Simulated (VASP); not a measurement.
## Electronic structure of Al (slab) in real space

```yaml
crystal:
  lattice:
    - [5.72757, 0.00000, 0.00000]
    - [0.00000, 5.72757, 0.00000]
    - [0.00000, 0.00000, 17.07500]
  atoms:
    - { symbol: Al, position: [0.25000, 0.25000, 0.05857] }
    - { symbol: Al, position: [0.75000, 0.25000, 0.05857] }
    - { symbol: Al, position: [0.25000, 0.75000, 0.05857] }
    - { symbol: Al, position: [0.75000, 0.75000, 0.05857] }
    - { symbol: Al, position: [0.04835, 0.96609, 0.18480] }
    - { symbol: Al, position: [0.56122, 0.05432, 0.17783] }
    - { symbol: Al, position: [0.07698, 0.42716, 0.18739] }
    - { symbol: Al, position: [0.48773, 0.53855, 0.16480] }
    - { symbol: Al, position: [0.44703, 0.17234, 0.32067] }
    - { symbol: Al, position: [0.90075, 0.21936, 0.31718] }
    - { symbol: Al, position: [0.40700, 0.69230, 0.29915] }
    - { symbol: Al, position: [0.85436, 0.72069, 0.29211] }
    - { symbol: Al, position: [0.18977, 0.82439, 0.42688] }
    - { symbol: Al, position: [0.75887, 0.90471, 0.44699] }
    - { symbol: Al, position: [0.16071, 0.34105, 0.44925] }
    - { symbol: Al, position: [0.65534, 0.46510, 0.43633] }
```

Not relaxed (largest force 1.8 eV/Å).

Level of theory: Kohn-Sham DFT of a periodic cell, PBEsol, VASP PAW PBE potentials, recommended (VASP 6.6.1).

In a PAW calculation such maps are meaningful between the atoms, not at the nuclei.

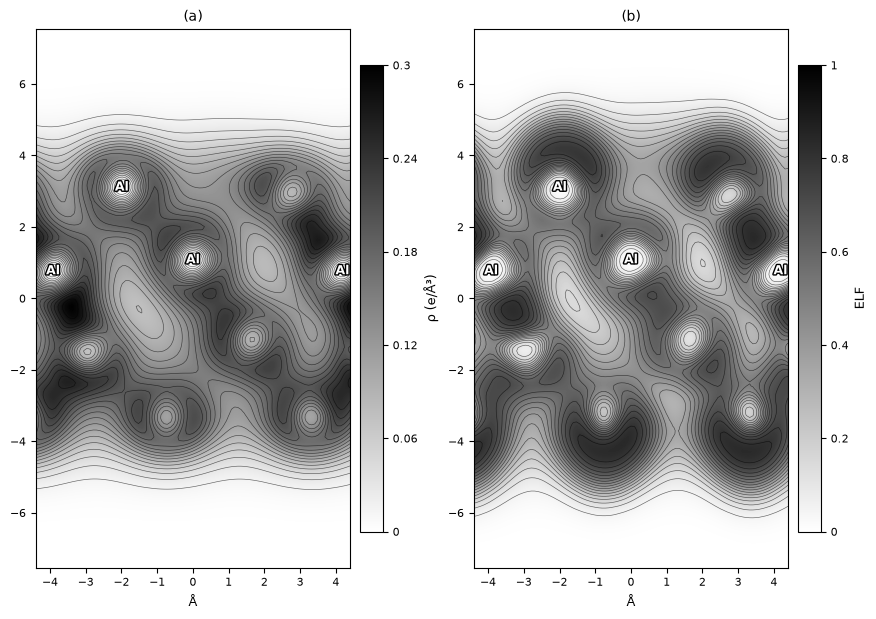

Figure 1. (a) valence pseudo-density; (b) ELF on the (110) plane of the calculation cell, a cut from vacuum to vacuum.

What does the map show?

Answer. The section cuts through Al sites.
Atoms just off the plane (Al, 0.4 Å away) can leave unmarked features too.
The density dies away to nearly zero in the vacuum.

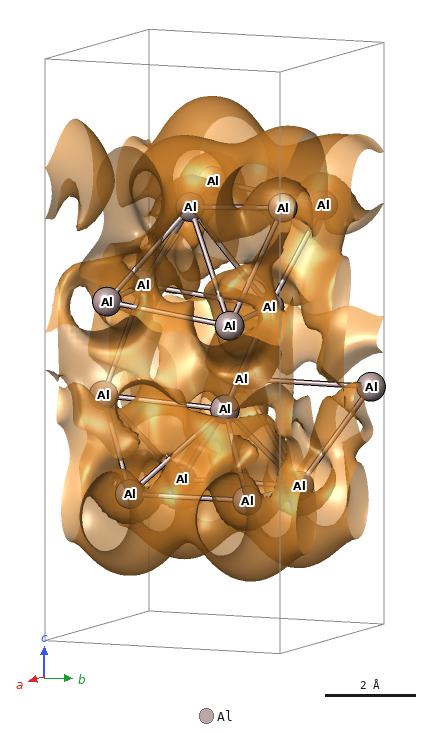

Figure 2. Isosurface of the ELF at 0.6 (orange), seen slightly off an axis. Only the valence region is drawn (cores and ρ < 0.01 e/Å³ removed). Sticks mark near contacts.

Describe the localisation domains.

Answer. At this value the surface marks out sheets that run through the cell in two directions, counted in one cell of 16 atoms. Counts are for one cell; the picture repeats the cell along the surface. There are no localised bonds or lone pairs at this value. Profiles from the grid: Al–Al (2.47 Å): the ELF peaks at about 0.80 between the atoms. Al–Al (2.53 Å): the ELF peaks at about 0.85 between the atoms.

The PBEsol single point behind this (16 atoms in its input) took 7 min (wall time) on one MPI rank of Intel Xeon Platinum 8375C (Ice Lake). Launch command: `mpirun -np 1 vasp_std > vasp.out`. The host was shared with other jobs, which can slow a run.
